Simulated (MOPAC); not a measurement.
**MNDOD run of C3H7N (allylamine)**

Aim: the vertical ionisation energy of C3H7N (allylamine) at MNDOD, from 2 runs. 

The calculation is run with MOPAC 23.2.5.

2 further runs of the same task are left out: 2 set aside as unsound or not needed.

**1. The molecule**

C3H7N has 11 atoms, charge 0, and is taken as a singlet. As SMILES, `C=CCN`. The shape was relaxed beforehand at MNDOD. This is one conformer, not always the lowest.

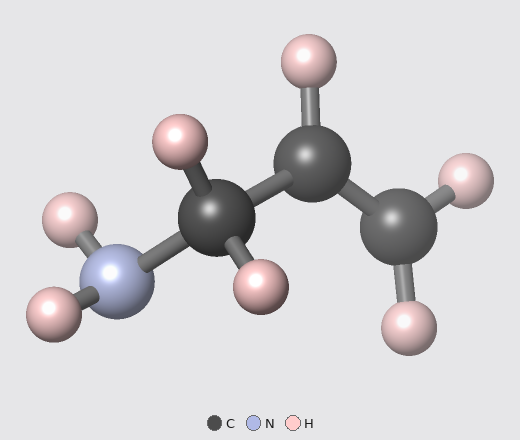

Viewed from a chosen angle; carbon dark grey, nitrogen light blue, hydrogen pink.

**2. The harmonic vibrations at MNDOD**

Contents of mol.mop:

```
MNDOD FORCE THERMO(298,398,100) AUX(PRECISION=9) THREADS=1
frequencies of C3H7N

C     -1.391114 1     1.075250 1    -0.168430 1
C     -0.790730 1     0.013639 1     0.387467 1
C      0.692491 1    -0.256279 1     0.429334 1
N      1.197853 1    -0.674344 1    -0.884625 1
H     -2.472513 1     1.208960 1    -0.143162 1
H     -0.867275 1     1.879416 1    -0.682655 1
H     -1.399387 1    -0.748965 1     0.885303 1
H      0.902134 1    -1.014878 1     1.229462 1
H      1.249161 1     0.664873 1     0.736487 1
H      2.185398 1    -0.867174 1    -0.810651 1
H      0.777094 1    -1.550516 1    -1.154360 1
```

Started as:

```bash
$ mopac mol.mop
```

mol.out:

```text
MOPAC v23.2.5
MNDOD CALCULATION RESULTS
[...]
           Empirical Formula: C3 H7 N  =    11 atoms
      MOLECULAR POINT GROUP   :   C1
[...]
 DIPOLE           X         Y         Z       TOTAL
 POINT-CHG.    -0.062    -0.114     0.252     0.284
 HYBRID         1.145    -0.322     0.136     1.198
 SUM            1.083    -0.436     0.389     1.231
          GRADIENT NORM =   0.04162
[...]
          ZERO POINT ENERGY      64.478 KCAL/MOL
[...]
 FREQUENCY            69.90         C  3 -- N  4         +21.0% (697.2%)      0.0%
[...]
 FREQUENCY           183.83         N  4 -- H 11         +44.9% (386.6%)      1.1%
[...]
 FREQUENCY          3396.59         C  1 -- H  5         +53.1% ( 74.4%)     98.6%
[...]
 FREQUENCY          3429.01         C  1 -- H  6         +60.5% ( 77.1%)     97.4%
[...]
 FREQUENCY          3542.99         N  4 -- H 10         +49.8% ( 72.0%)     96.8%
[...]
 FREQUENCY          3582.06         N  4 -- H 11         +50.0% ( 69.8%)     97.7%
[...]
   TEMP. (K)   PARTITION FUNCTION   H.O.F.    ENTHALPY  HEAT CAPACITY ENTROPY
                                   KCAL/MOL   CAL/MOLE    CAL/K/MOL  CAL/K/MOL
 298.00  VIB.     0.9060D+01                  1497.5572    10.5076     9.4051
         ROT.     0.4385D+05                   888.3052     2.9809    24.2220
         INT.     0.3973D+06                  2385.8624    13.4885    33.6271
         TRA.     0.4171D+27                  1480.5087     4.9681    38.0452
         TOT.                       11.061    3866.3711    18.4567    71.6723
 298.00  VIB.     0.9060D+01                  1497.5572    10.5076     9.4051
         ROT.     0.4385D+05                   888.3052     2.9809    24.2220
[...]
           FORCE CONSTANT IN CARTESIAN COORDINATES (Millidynes/A)
    ATOM   CHEMICAL       X               Y               Z
   NUMBER   SYMBOL  FORCE CONSTANT  FORCE CONSTANT  FORCE CONSTANT
      1       C       15.075170        9.829158        2.319831
      2       C       15.118775        9.734845        2.789277
      3       C        9.087190        9.752146        9.618699
      4       N        5.513594        9.607554       10.047425
      5       H        2.476972        4.791057        0.382622
      6       H        2.687035        4.611338        0.388880
      7       H        2.291116        4.981055        0.388273
      8       H        4.904604        1.217432        1.300847
      9       H        1.278937        3.053961        3.195382
     10       H        2.768995        4.830991        1.161303
[...]
 * JOB ENDED NORMALLY *
[...]
```

Wall time 0.12 s (1 thread of AMD EPYC 9R45 (Zen 5), shared host).

**3. The doublet cation: a single-point energy at MNDOD**

Contents of calc.mop:

```
MNDOD CHARGE=1 DISP 1SCF DOUBLET UHF AUX(PRECISION=9) THREADS=1
C3H7N energy

C -1.391114 1 1.075250 1 -0.168430 1
C -0.790730 1 0.013639 1 0.387467 1
C 0.692491 1 -0.256279 1 0.429334 1
N 1.197853 1 -0.674344 1 -0.884625 1
H -2.472513 1 1.208960 1 -0.143162 1
H -0.867275 1 1.879416 1 -0.682655 1
H -1.399387 1 -0.748965 1 0.885303 1
H 0.902134 1 -1.014878 1 1.229462 1
H 1.249161 1 0.664873 1 0.736487 1
H 2.185398 1 -0.867174 1 -0.810651 1
H 0.777094 1 -1.550516 1 -1.154360 1
```

Started as:

```bash
$ mopac calc.mop
```

calc.out, cut to the lines that bear on the results:

```text
MOPAC v23.2.5
MNDOD CALCULATION RESULTS
[...]
           Empirical Formula: C3 H7 N  =    11 atoms
      MOLECULAR POINT GROUP   :   C1
[...]
     SCF FIELD WAS ACHIEVED
[...]
                              SUM =        233.86246 KCAL/MOL = FINAL HEAT OF FORMATION
          TOTAL ENERGY            =       -680.21719 EV
          ELECTRONIC ENERGY       =      -2236.67709 EV
          CORE-CORE REPULSION     =       1556.45991 EV
          COSMO AREA              =        106.35 SQUARE ANGSTROMS
          COSMO VOLUME            =         89.98 CUBIC ANGSTROMS
          IONIZATION POTENTIAL    =         15.435742 EV
          ALPHA SOMO LUMO (EV)    =        -15.534 -7.158
          BETA  SOMO LUMO (EV)    =        -15.436 -9.266
          NO. OF ALPHA ELECTRONS  =         12
          NO. OF BETA  ELECTRONS  =         11
          MOLECULAR WEIGHT        =         57.0950         POINT GROUP:  C1
[...]
                             CARTESIAN COORDINATES
   1    C       -1.391114000     1.075250000    -0.168430000
[...]
              NET ATOMIC CHARGES AND DIPOLE CONTRIBUTIONS
  ATOM NO.   TYPE          CHARGE      No. of ELECS.   s-Pop       p-Pop
    1          C           0.261303        3.7387     1.26852     2.47017
    2          C           0.193227        3.8068     1.26535     2.54142
    3          C           0.037819        3.9622     1.22068     2.74150
    4          N          -0.252632        5.2526     1.63392     3.61871
    5          H           0.114980        0.8850     0.88502
    6          H           0.125515        0.8745     0.87449
    7          H           0.119433        0.8806     0.88057
    8          H           0.047868        0.9521     0.95213
    9          H           0.079421        0.9206     0.92058
   10          H           0.152749        0.8473     0.84725
   11          H           0.120318        0.8797     0.87968
 DIPOLE           X         Y         Z       TOTAL
 POINT-CHG.    -3.700     1.982     1.001     4.316
 HYBRID         0.073    -0.883     0.709     1.134
 SUM           -3.627     1.100     1.710     4.158
[...]
                    (S**2)  =    0.753670
[...]
 * JOB ENDED NORMALLY *
[...]
```

Run time: 0.04 s. Hardware: 1 thread of AMD EPYC 9R45 (Zen 5), shared host.

**4. Summary of results**

At MNDOD:

```
                                          quantity           value
                   run 2, MNDOD: heat of formation   11.1 kcal/mol
          run 2, MNDOD: lowest harmonic wavenumber         70 cm⁻¹
         run 2, MNDOD: highest harmonic wavenumber       3582 cm⁻¹
                   run 2, MNDOD: zero-point energy    269.8 kJ/mol
                      doublet cation: total energy    -24.99752 Eh
        doublet cation: HOMO energy (over α and β)       -15.44 eV
        doublet cation: LUMO energy (over α and β)        -9.27 eV
                 doublet cation: heat of formation  233.9 kcal/mol
                              doublet cation: ⟨S²⟩           0.754
vertical ionisation energy (to the doublet cation)        9.662 eV
```

What this shows: Removing an electron at fixed nuclei costs 9.66 eV (932 kJ/mol). All 27 modes (run 2, MNDOD) are real, so the shape is a minimum at this level.
